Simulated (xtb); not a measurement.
# GFN2-xTB run of Si3PH9S (SMILES [SiH3]P[SiH2]S[SiH3])

What is the energy change on altering one bond length of Si3PH9S at GFN2-xTB? 

Program for the calculation: xtb 6.7.1.

6 further runs of the same task are left out: 6 set aside as unsound or not needed.

### 1 The structure to begin with

Si3PH9S has 14 atoms, charge 0, and is taken as a singlet. SMILES: `[SiH3]P[SiH2]S[SiH3]`. Geometry: relaxed at GFN2-xTB. This is one conformer, not always the lowest.

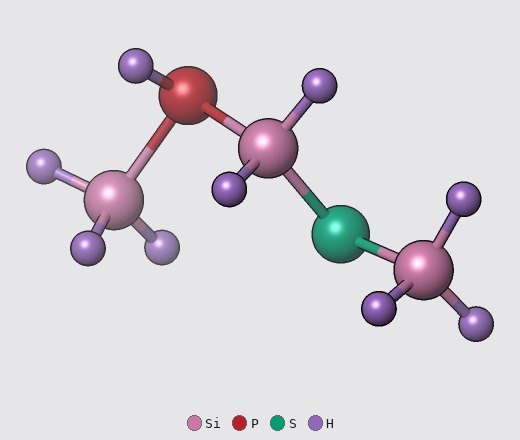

Viewed from a chosen angle; silicon pink, phosphorus red, sulfur teal, hydrogen purple.

### 2 Energy and gradient at GFN2-xTB

Contents of .CHRG:

```
0
```

Contents of .UHF:

```
0
```

Contents of mol.xyz:

```xyz
14
start
Si    -1.86967     1.27677     1.84369
P      0.36793     1.27128     1.91435
Si     0.88180    -0.28361     0.41942
S      0.21411     0.44074    -1.48474
Si     0.97166    -1.03288    -2.85098
H     -2.30176     1.94054     3.07444
H     -2.25433     2.03117     0.65634
H     -2.43937    -0.07495     1.80006
H      0.49102     0.40700     2.98384
H      2.33501    -0.44024     0.37868
H      0.27067    -1.60059     0.62026
H      0.32181    -2.30215    -2.55097
H      2.41151    -1.13773    -2.65780
H      0.59961    -0.49535    -4.14660
```

Command:

```
xtb mol.xyz --json --grad | tee xtb.out
```

The program printed:

```text
* xtb version 6.7.1
[...]
          :  # basis functions                  59          :
[...]
          :  # electrons                        32          :
[...]
          :  Hamiltonian                  GFN2-xTB          :
[...]
          :  net charge                          0          :
          :  unpaired electrons                  0          :
[...]
   *** convergence criteria satisfied after 15 iterations ***
[...]
         ::                     SUMMARY                     ::
         :::::::::::::::::::::::::::::::::::::::::::::::::::::
         :: total energy             -15.603696111101 Eh    ::
         :: gradient norm              0.000615952125 Eh/a0 ::
         :: HOMO-LUMO gap              4.270213145804 eV    ::
         ::.................................................::
         :: SCC energy               -15.722232583120 Eh    ::
         :: -> isotropic ES            0.052409211951 Eh    ::
         :: -> anisotropic ES         -0.001243459338 Eh    ::
         :: -> anisotropic XC          0.001864153616 Eh    ::
         :: -> dispersion             -0.013337664575 Eh    ::
         :: repulsion energy           0.118536472019 Eh    ::
         :: add. restraining           0.000000000000 Eh    ::
         :: total charge               0.000000000000 e     ::
         :::::::::::::::::::::::::::::::::::::::::::::::::::::
[...]
        16        2.0000           -0.3773411             -10.2680 (HOMO)
        17                         -0.2204137              -5.9978 (LUMO)
[...]
     #   Z          covCN         q      C6AA      α(0)
     1  14 Si       3.687     0.468    98.034    18.967
     2  15 P        2.841    -0.390   179.037    24.048
     3  14 Si       3.658     0.502    97.402    18.918
     4  16 S        1.756    -0.482   162.657    21.467
     5  14 Si       3.649     0.485    97.892    18.970
     6   1 H        0.918    -0.072     4.685     3.385
     7   1 H        0.920    -0.065     4.468     3.306
     8   1 H        0.917    -0.071     4.653     3.374
     9   1 H        0.977    -0.007     3.181     2.787
    10   1 H        0.919    -0.070     4.624     3.363
    11   1 H        0.918    -0.073     4.702     3.391
    12   1 H        0.920    -0.080     4.922     3.470
    13   1 H        0.920    -0.083     5.004     3.499
    14   1 H        0.921    -0.061     4.383     3.274
[...]
molecular dipole:
                 x           y           z       tot (Debye)
 q only:       -0.326      -1.069      -0.278
   full:        0.044      -1.280       0.015       3.257
molecular quadrupole (traceless):
[...]
          | TOTAL ENERGY              -15.603696111101 Eh   |
          | GRADIENT NORM               0.000615952125 Eh/α |
          | HOMO-LUMO GAP               4.270213145804 eV   |
           -------------------------------------------------
[...]
```

Standard error:

```text
normal termination of xtb
```

Wall time 0.038 s (1 thread of Intel Xeon 6975P-C (Granite Rapids), shared host).

### 3 The distorted shape at the same level

.CHRG is that of step 2.

.UHF is that of step 2.

Contents of struc.xyz:

```xyz
14

Si    -1.769513     1.168113     2.129325
P      0.468087     1.162623     2.199985
Si     0.981957    -0.392267     0.705055
S      0.214110     0.440740    -1.484740
Si     0.971660    -1.032880    -2.850980
H     -2.201603     1.831883     3.360075
H     -2.154173     1.922513     0.941975
H     -2.339213    -0.183607     2.085695
H      0.591177     0.298343     3.269475
H      2.435167    -0.548897     0.664315
H      0.370827    -1.709247     0.905895
H      0.321810    -2.302150    -2.550970
H      2.411510    -1.137730    -2.657800
H      0.599610    -0.495350    -4.146600
```

Command:

```
xtb struc.xyz --grad --json --parallel 1 > run.log 2> xtb.err
```

The program printed:

```text
* xtb version 6.7.1
[...]
          :  # basis functions                  59          :
[...]
          :  # electrons                        32          :
[...]
          :  Hamiltonian                  GFN2-xTB          :
[...]
          :  net charge                          0          :
          :  unpaired electrons                  0          :
[...]
   *** convergence criteria satisfied after 16 iterations ***
[...]
         ::                     SUMMARY                     ::
         :::::::::::::::::::::::::::::::::::::::::::::::::::::
         :: total energy             -15.587908646193 Eh    ::
         :: gradient norm              0.050726291293 Eh/a0 ::
         :: HOMO-LUMO gap              3.029282486006 eV    ::
         ::.................................................::
         :: SCC energy               -15.698905176873 Eh    ::
         :: -> isotropic ES            0.053273478290 Eh    ::
         :: -> anisotropic ES         -0.000720751548 Eh    ::
         :: -> anisotropic XC          0.004498053044 Eh    ::
         :: -> dispersion             -0.012879390830 Eh    ::
         :: repulsion energy           0.110996530680 Eh    ::
         :: add. restraining           0.000000000000 Eh    ::
         :: total charge               0.000000000000 e     ::
         :::::::::::::::::::::::::::::::::::::::::::::::::::::
[...]
        16        2.0000           -0.3609393              -9.8217 (HOMO)
        17                         -0.2496152              -6.7924 (LUMO)
[...]
     #   Z          covCN         q      C6AA      α(0)
     1  14 Si       3.687     0.464    98.145    18.978
     2  15 P        2.836    -0.347   176.845    23.902
     3  14 Si       3.533     0.502    99.452    19.236
     4  16 S        1.637    -0.509   163.921    21.555
     5  14 Si       3.637     0.474    98.272    19.013
     6   1 H        0.918    -0.068     4.577     3.346
     7   1 H        0.920    -0.062     4.412     3.285
     8   1 H        0.917    -0.071     4.642     3.370
     9   1 H        0.977    -0.009     3.207     2.799
    10   1 H        0.919    -0.046     3.991     3.124
    11   1 H        0.918    -0.048     4.039     3.143
    12   1 H        0.920    -0.099     5.518     3.674
    13   1 H        0.920    -0.101     5.606     3.703
    14   1 H        0.921    -0.080     4.897     3.461
[...]
molecular dipole:
                 x           y           z       tot (Debye)
 q only:       -0.274      -0.982       0.554
   full:        0.103      -1.310       0.418       3.505
molecular quadrupole (traceless):
[...]
          | TOTAL ENERGY              -15.587908646193 Eh   |
          | GRADIENT NORM               0.050726291293 Eh/α |
          | HOMO-LUMO GAP               3.029282486006 eV   |
           -------------------------------------------------
[...]
```

Standard error:

```text
normal termination of xtb
```

Run time: 0.038 s. Hardware: 1 thread of Intel Xeon 6975P-C (Granite Rapids), shared host.

### 4 What came out

At GFN2-xTB:

| quantity | value |
| --- | --- |
| first shape: total energy | -15.60370 Eh |
| first shape: dipole moment | 3.26 D |
| first shape: HOMO energy | -10.27 eV |
| first shape: LUMO energy | -6.00 eV |
| first shape: HOMO–LUMO gap | 4.27 eV |
| first shape: dispersion energy | -35.02 kJ/mol |
| first shape: largest force on an atom | 0.017 eV/Å |
| first shape: mean polarisability (D4 model) | 132.2 bohr³ |
| distorted shape: total energy | -15.58791 Eh |
| distorted shape: dipole moment | 3.50 D |
| distorted shape: HOMO energy | -9.82 eV |
| distorted shape: LUMO energy | -6.79 eV |
| distorted shape: HOMO–LUMO gap | 3.03 eV |
| distorted shape: dispersion energy | -33.81 kJ/mol |
| distorted shape: largest force on an atom | 1.948 eV/Å |
| distorted shape: mean polarisability (D4 model) | 132.6 bohr³ |
| energy change with the Si3–S4 bond stretched from 2.144 to 2.466 Å | 0.430 eV |

What this shows: With the Si3–S4 bond stretched from 2.144 to 2.466 Å the energy rises by 0.43 eV (9.9 kcal/mol). Mulliken charges (first shape) run from -0.48 on S4 to +0.50 on Si3. Mulliken charges (distorted shape) run from -0.51 on S4 to +0.50 on Si3.
